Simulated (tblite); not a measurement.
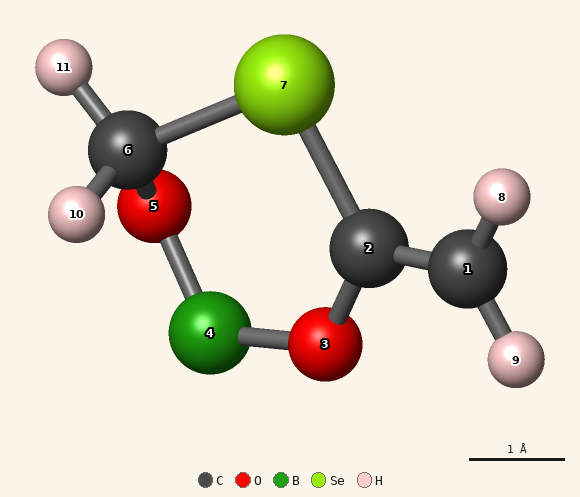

This is the input geometry for a relaxation of C3H4BO2Se (multiplicity 2). Style: ball-and-stick. Shown at a tilt.

Method: tblite, GFN2-xTB geometry optimisation, gas phase.

```xyz
11

C    -2.2267    0.1864    0.3662
C    -0.9771    0.1403   -0.0484
O    -0.3896    1.2658   -0.6202
B     1.0328    1.3347   -1.0260
O     1.8118    0.0845   -1.1363
C     1.7488   -0.5995    0.0813
Se    0.0278   -1.4997    0.2259
H    -2.6965   -0.6647    0.8354
H    -2.8093    1.0915    0.2392
H     1.9481    0.0481    0.9768
H     2.5355   -1.3849    0.0802
```

Q: Where does the relaxation end?

A: O5 moves most after the best rigid fit: 0.39 Å. Largest moves by element: O 0.39 Å, B 0.30 Å, H 0.24 Å, Se 0.18 Å, C 0.07 Å. Near-neighbour distances that change, for instance: B4–O5 1.477 → 1.345 Å, B4–Se7 3.257 → 3.136 Å, C2–O3 1.392 → 1.355 Å, C6–Se7 1.948 → 1.984 Å. Among the angles between lasting bonds that change: B4–O5–C6 109.0° → 122.4°, O3–B4–O5 119.2° → 125.3°, O3–C2–Se7 121.5° → 116.2°. The energy falls by 0.847 eV in 61 geometry steps. Cost: 0.25 s on 1 thread of Arm Neoverse V2 (shared host).

History of the run:

```tsv
step	E − E(0), eV
0	0.0000
1	-0.3951
2	-0.5293
3	-0.6284
4	-0.6690
5	-0.7640
6	-0.7841
7	-0.8071
8	-0.8152
9	-0.8230
10	-0.8257
13	-0.8295
15	-0.8318
18	-0.8351
21	-0.8379
23	-0.8389
26	-0.8403
29	-0.8415
31	-0.8425
34	-0.8438
37	-0.8443
40	-0.8445
42	-0.8447
45	-0.8451
48	-0.8455
50	-0.8458
53	-0.8462
56	-0.8465
58	-0.8465
61	-0.8466
```

The structure at the end:

```xyz
11

C    -2.1956    0.2304    0.4119
C    -0.9690    0.1177   -0.0815
O    -0.3714    1.1204   -0.7700
B     0.8877    1.1840   -1.2433
O     1.8945    0.3662   -0.8866
C     1.7632   -0.5865    0.1312
Se    0.0256   -1.5403    0.0487
H    -2.6517   -0.5883    0.9376
H    -2.7567    1.1407    0.2922
H     1.8272   -0.1065    1.1149
H     2.5517   -1.3354    0.0191
```

After the run, drawn alike:

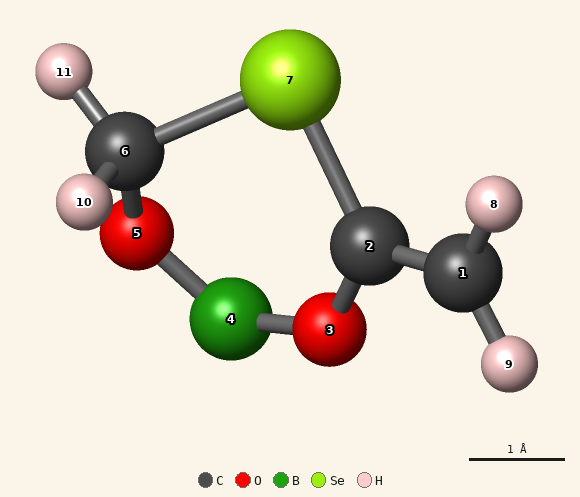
